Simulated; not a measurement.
## Si4H9Cl: geometry relaxation (part 2 of 2)

Continued. System: Si4H9Cl. Method: RKS PBE0-D4/def2-TZVP.

Geometry of the input (Å):
```
Si -0.5077  -0.0777  -0.4652
Si -1.0213  -0.4756  1.7825
Si 1.7346  -0.6332  -0.8714
Si -1.9374  -1.3166  -1.8409
Cl -0.9197  1.9403  -0.7559
H  -2.4644  -0.2847  2.0766
H  -0.5838  -1.8251  2.2250
H  -0.2801  0.5101  2.6396
H  1.7054  -2.1111  -1.0729
H  2.2364  0.0213  -2.1016
H  2.5914  -0.3425  0.3033
H  -1.6082  -1.0695  -3.2687
H  -3.3495  -0.9331  -1.5809
H  -1.7538  -2.7612  -1.5350
```

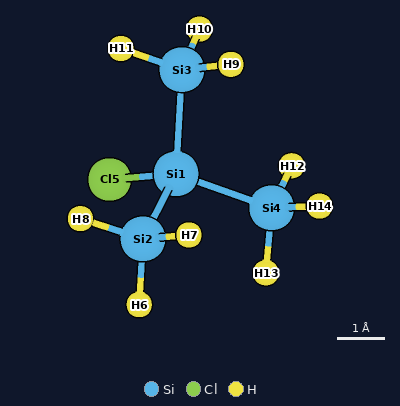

*The geometry at step 9 of the log (ball-and-stick view, seen at a tilt; atoms are numbered from 1 in the order of the input).*

## Trajectory as extended XYZ, continued
```
14
Properties=species:S:1:pos:R:3:forces:R:3 step=4 energy=-44165.20080
Si   -0.5220   -0.0954   -0.4318    0.0214   0.0150   0.0082
Si   -1.0316   -0.4814    1.8178    0.0049  -0.0083   0.0078
Si    1.7155   -0.6389   -0.8649   -0.0151  -0.0045   0.0044
Si   -1.9502   -1.3067   -1.8315   -0.0076   0.0018  -0.0200
Cl   -0.7926    1.9373   -0.8046   -0.0045  -0.0084  -0.0020
H    -2.4814   -0.2764    2.0760    0.0018   0.0027  -0.0060
H    -0.6714   -1.8867    2.1515   -0.0075  -0.0036   0.0026
H    -0.2422    0.4414    2.6747    0.0037  -0.0016   0.0024
H     1.8231   -2.1205   -0.9594    0.0108  -0.0023   0.0063
H     2.1541   -0.0310   -2.1484   -0.0114  -0.0070  -0.0016
H     2.5972   -0.1622    0.2337   -0.0051   0.0124  -0.0066
H    -1.6156   -1.0570   -3.2584   -0.0001  -0.0003   0.0009
H    -3.3659   -0.9258   -1.5834    0.0097   0.0031   0.0025
H    -1.7751   -2.7553   -1.5367   -0.0010   0.0008   0.0011
14
Properties=species:S:1:pos:R:3:forces:R:3 step=5 energy=-44165.20081
Si   -0.5149   -0.1069   -0.4234    0.0197   0.0292   0.0222
Si   -1.0453   -0.5066    1.8189   -0.0028  -0.0323   0.0493
Si    1.7250   -0.6324   -0.8673    0.1328   0.0373  -0.0063
Si   -1.9534   -1.2971   -1.8324    0.0225   0.0042  -0.0284
Cl   -0.7556    1.9337   -0.7867   -0.0115  -0.0426   0.0052
H    -2.4852   -0.2356    2.0786    0.0192  -0.0073  -0.0185
H    -0.7530   -1.9347    2.1328   -0.0183   0.0360  -0.0185
H    -0.2198    0.3593    2.7010    0.0089   0.0045  -0.0058
H     1.9004   -2.1191   -0.8339   -0.0103   0.1647  -0.0069
H     2.0802   -0.1121   -2.2259   -0.0152  -0.0933   0.1776
H     2.6230   -0.0073    0.1603   -0.1446  -0.1014  -0.1780
H    -1.5999   -1.0490   -3.2556   -0.0131  -0.0060   0.0074
H    -3.3682   -0.9039   -1.5969    0.0209   0.0045   0.0062
H    -1.7914   -2.7470   -1.5350   -0.0082   0.0025  -0.0053
14
Properties=species:S:1:pos:R:3:forces:R:3 step=6 energy=-44165.20468
Si   -0.5180   -0.1033   -0.4233    0.0090   0.0100   0.0043
Si   -1.0404   -0.5007    1.8217    0.0058  -0.0189   0.0207
Si    1.7192   -0.6322   -0.8683    0.0693   0.0148   0.0001
Si   -1.9492   -1.2996   -1.8342    0.0027   0.0066  -0.0135
Cl   -0.7789    1.9332   -0.7873   -0.0044  -0.0201  -0.0008
H    -2.4822   -0.2443    2.0807    0.0072   0.0010  -0.0125
H    -0.7352   -1.9241    2.1364   -0.0086   0.0092  -0.0040
H    -0.2203    0.3773    2.6968    0.0047   0.0008  -0.0032
H     1.8813   -2.1144   -0.8544   -0.0130   0.0466   0.0073
H     2.1072   -0.1093   -2.2086   -0.0249  -0.0289   0.0557
H     2.6116   -0.0387    0.1685   -0.0474  -0.0235  -0.0555
H    -1.6008   -1.0474   -3.2575   -0.0053  -0.0024   0.0023
H    -3.3620   -0.9045   -1.5931    0.0060   0.0013   0.0003
H    -1.7904   -2.7508   -1.5426   -0.0010   0.0036  -0.0013
14
Properties=species:S:1:pos:R:3:forces:R:3 step=7 energy=-44165.20660
Si   -0.5156   -0.1082   -0.4194    0.0029  -0.0138   0.0029
Si   -1.0382   -0.5103    1.8240    0.0000  -0.0022  -0.0018
Si    1.7210   -0.6275   -0.8658   -0.0029   0.0014   0.0016
Si   -1.9455   -1.2954   -1.8386    0.0022   0.0002   0.0014
Cl   -0.7882    1.9251   -0.7803   -0.0043   0.0257  -0.0036
H    -2.4758   -0.2295    2.0778   -0.0007   0.0007   0.0027
H    -0.7578   -1.9392    2.1323   -0.0030  -0.0029   0.0035
H    -0.2037    0.3530    2.7001    0.0019  -0.0025   0.0035
H     1.8902   -2.1047   -0.7975    0.0048  -0.0015   0.0045
H     2.0877   -0.1536   -2.2259    0.0020  -0.0058  -0.0033
H     2.6132    0.0108    0.1376    0.0026   0.0043  -0.0036
H    -1.5978   -1.0342   -3.2600   -0.0012  -0.0003  -0.0027
H    -3.3560   -0.8961   -1.5930   -0.0018  -0.0007  -0.0014
H    -1.7916   -2.7488   -1.5567   -0.0025  -0.0027  -0.0036
14
Properties=species:S:1:pos:R:3:forces:R:3 step=8 energy=-44165.20764
Si   -0.5130   -0.1144   -0.4133   -0.0197  -0.0280   0.0000
Si   -1.0416   -0.5270    1.8269    0.0087  -0.0049   0.0283
Si    1.7234   -0.6187   -0.8663    0.0843  -0.0396   0.0050
Si   -1.9417   -1.2891   -1.8443   -0.0132  -0.0045  -0.0090
Cl   -0.7962    1.9189   -0.7624   -0.0024   0.0375  -0.0102
H    -2.4684   -0.1989    2.0893    0.0136   0.0001  -0.0081
H    -0.8113   -1.9684    2.1211   -0.0013   0.0099  -0.0042
H    -0.1747    0.2969    2.7116   -0.0116  -0.0116  -0.0079
H     1.9296   -2.0864   -0.6851   -0.0100   0.0799  -0.0092
H     2.0616   -0.2469   -2.2689   -0.0188  -0.0149   0.0573
H     2.6176    0.1182    0.0708   -0.0338  -0.0304  -0.0441
H    -1.5913   -1.0106   -3.2616    0.0027   0.0022  -0.0053
H    -3.3501   -0.8839   -1.5970   -0.0070   0.0001   0.0014
H    -1.8018   -2.7485   -1.5861    0.0085   0.0044   0.0060
14
Properties=species:S:1:pos:R:3:forces:R:3 step=9 energy=-44165.20795
Si   -0.5145   -0.1139   -0.4139   -0.0095  -0.0075   0.0209
Si   -1.0372   -0.5311    1.8273   -0.0219   0.0093   0.0081
Si    1.7241   -0.6184   -0.8594    0.0330  -0.0275  -0.0378
Si   -1.9449   -1.2844   -1.8476    0.0158  -0.0173   0.0048
Cl   -0.8000    1.9199   -0.7648    0.0062   0.0252   0.0005
H    -2.4622   -0.1918    2.0829    0.0055  -0.0041   0.0112
H    -0.8191   -1.9748    2.1175    0.0012   0.0043  -0.0058
H    -0.1685    0.2834    2.7183   -0.0040  -0.0074  -0.0115
H     1.9345   -2.0809   -0.6600   -0.0060   0.0419  -0.0029
H     2.0451   -0.2665   -2.2692    0.0081  -0.0103   0.0263
H     2.6254    0.1331    0.0555   -0.0251  -0.0085  -0.0119
H    -1.5928   -1.0028   -3.2641   -0.0011   0.0006  -0.0011
H    -3.3564   -0.8885   -1.6016    0.0030   0.0022   0.0056
H    -1.7918   -2.7419   -1.5864   -0.0053  -0.0010  -0.0062
14
Properties=species:S:1:pos:R:3:forces:R:3 step=10 energy=-44165.20853
Si   -0.5151   -0.1100   -0.4135    0.0009  -0.0009  -0.0004
Si   -1.0418   -0.5300    1.8265   -0.0003   0.0005   0.0006
Si    1.7233   -0.6190   -0.8629    0.0004   0.0000   0.0004
Si   -1.9424   -1.2855   -1.8462   -0.0007   0.0006   0.0000
Cl   -0.7920    1.9262   -0.7642    0.0006  -0.0003   0.0003
H    -2.4642   -0.1885    2.0913   -0.0001   0.0002   0.0006
H    -0.8263   -1.9758    2.1076   -0.0004   0.0003  -0.0017
H    -0.1666    0.2763    2.7173    0.0007  -0.0005  -0.0001
H     1.9343   -2.0774   -0.6521   -0.0003   0.0006   0.0011
H     2.0507   -0.2770   -2.2720    0.0003  -0.0009  -0.0001
H     2.6180    0.1399    0.0501   -0.0003   0.0008  -0.0001
H    -1.5972   -0.9987   -3.2633   -0.0005   0.0002  -0.0006
H    -3.3545   -0.8959   -1.5935   -0.0010  -0.0010   0.0005
H    -1.7841   -2.7433   -1.5905    0.0009   0.0003  -0.0003
14
Properties=species:S:1:pos:R:3:forces:R:3 step=11 energy=-44165.20858
Si   -0.5152   -0.1097   -0.4131   -0.0020   0.0033  -0.0031
Si   -1.0424   -0.5315    1.8265    0.0028  -0.0016  -0.0017
Si    1.7234   -0.6182   -0.8624   -0.0028  -0.0016   0.0034
Si   -1.9420   -1.2843   -1.8471   -0.0003  -0.0001   0.0007
Cl   -0.7920    1.9267   -0.7628    0.0005   0.0002  -0.0003
H    -2.4626   -0.1830    2.0944    0.0012   0.0002  -0.0007
H    -0.8343   -1.9794    2.1018   -0.0009   0.0010   0.0013
H    -0.1612    0.2671    2.7184   -0.0006  -0.0014   0.0002
H     1.9369   -2.0737   -0.6345    0.0023   0.0027  -0.0007
H     2.0479   -0.2921   -2.2761   -0.0001  -0.0010   0.0032
H     2.6170    0.1537    0.0408    0.0004  -0.0012  -0.0021
H    -1.5989   -0.9933   -3.2640   -0.0005   0.0004   0.0001
H    -3.3548   -0.8988   -1.5921   -0.0003  -0.0007   0.0005
H    -1.7799   -2.7423   -1.5951    0.0004  -0.0002  -0.0007
14
Properties=species:S:1:pos:R:3:forces:R:3 step=12 energy=-44165.20861
Si   -0.5157   -0.1091   -0.4131    0.0003   0.0011  -0.0046
Si   -1.0427   -0.5334    1.8260    0.0007   0.0005   0.0003
Si    1.7232   -0.6178   -0.8611    0.0012   0.0006   0.0017
Si   -1.9419   -1.2832   -1.8482   -0.0022   0.0007   0.0001
Cl   -0.7918    1.9277   -0.7622    0.0008  -0.0051   0.0009
H    -2.4600   -0.1755    2.0959    0.0012   0.0000   0.0000
H    -0.8447   -1.9836    2.0978   -0.0002   0.0018  -0.0007
H    -0.1550    0.2564    2.7194   -0.0011  -0.0012  -0.0002
H     1.9430   -2.0694   -0.6152   -0.0008   0.0026  -0.0006
H     2.0448   -0.3090   -2.2794   -0.0008  -0.0003   0.0034
H     2.6158    0.1688    0.0304    0.0002  -0.0014  -0.0015
H    -1.6029   -0.9855   -3.2647   -0.0007   0.0006   0.0012
H    -3.3554   -0.9033   -1.5883    0.0002  -0.0011  -0.0004
H    -1.7749   -2.7419   -1.6027    0.0011   0.0011   0.0004
14
Properties=species:S:1:pos:R:3:forces:R:3 step=13 energy=-44165.20862
Si   -0.5159   -0.1088   -0.4136   -0.0003   0.0040  -0.0028
Si   -1.0427   -0.5333    1.8255    0.0006  -0.0002   0.0009
Si    1.7232   -0.6175   -0.8604   -0.0001  -0.0013   0.0006
Si   -1.9423   -1.2829   -1.8485    0.0002  -0.0012   0.0001
Cl   -0.7916    1.9279   -0.7626    0.0003  -0.0025   0.0004
H    -2.4592   -0.1732    2.0969    0.0003   0.0001  -0.0009
H    -0.8471   -1.9839    2.0957   -0.0002   0.0002   0.0001
H    -0.1533    0.2539    2.7195    0.0001  -0.0002  -0.0004
H     1.9428   -2.0685   -0.6111    0.0000  -0.0011  -0.0001
H     2.0451   -0.3124   -2.2792   -0.0009   0.0007  -0.0001
H     2.6163    0.1707    0.0288   -0.0003   0.0008   0.0013
H    -1.6052   -0.9825   -3.2649   -0.0008   0.0003   0.0009
H    -3.3565   -0.9068   -1.5869    0.0011  -0.0002   0.0006
H    -1.7714   -2.7414   -1.6047    0.0000   0.0006  -0.0006
```

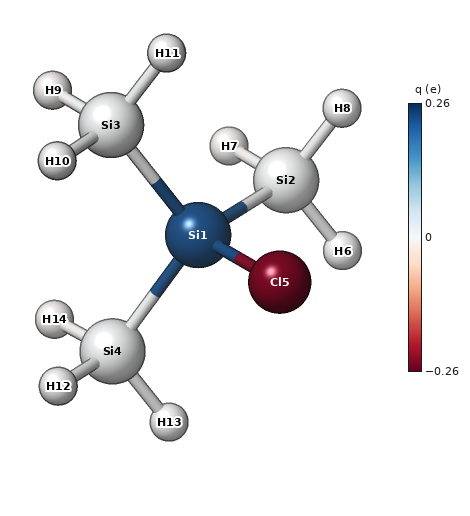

*Mulliken charges, as the colour of each atom (ball-and-stick view, seen at a tilt; atoms are numbered from 1 in the order of the input; Mulliken charges depend strongly on the basis).*

By element: Si 0.00 to +0.24, Cl −0.24 and H 0.00 e.

## Results in brief

- outcome: converged
- total energy: −44165.2087 eV
- mean-field energy: −44164.8177 eV
- dispersion energy: −0.3909 eV
- SCF solution under orbital rotations: stable
- largest force (length of the vector) at the end: 0.005 eV/Å
- dipole moment: 1.24 D
- hardware: 4 CPU threads and a GPU, shared host
- wall time: 20 s (CPU time 27 s)
- peak memory: 1 GiB

Hardware used: one NVIDIA H100 GPU, with 4 threads of AMD EPYC 7R13. The machine and GPU were shared with other jobs. The program was a development build.
